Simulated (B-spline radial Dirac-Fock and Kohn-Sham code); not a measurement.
Lawrencium in charge state +3 (Lr³⁺) ([Rn] 5f14), inside a Watson sphere of charge −3 and radius 1.8 Å that stands in for a crystal. Computed with a radial B-spline solver: Dirac–Fock ΔSCF (average of configuration, Fermi nucleus, Breit and QED terms, no correlation).

Before looking at the plot, say what to expect. Its caption: Bars give the relaxation, Breit and QED contributions (eV) to the binding energies of the deepest subshells, counted from the Koopmans value, on an axis that is logarithmic beyond ±1 eV.

For 1s (bound by 152.97 keV) relaxation contributes −118 eV, the Breit interaction −719 eV and QED −386 eV, so Breit is the largest correction there. For 4p3/2 the three are −19.1 eV, −3.2 eV and −0.73 eV. Relaxation is largest in size for 1s.

The result:

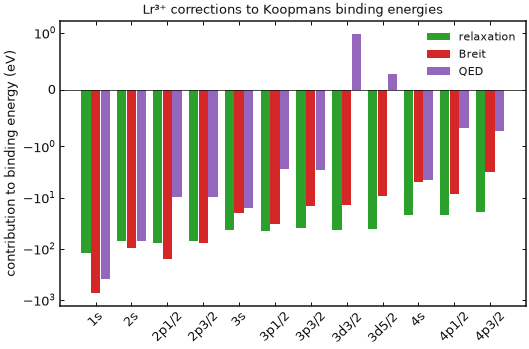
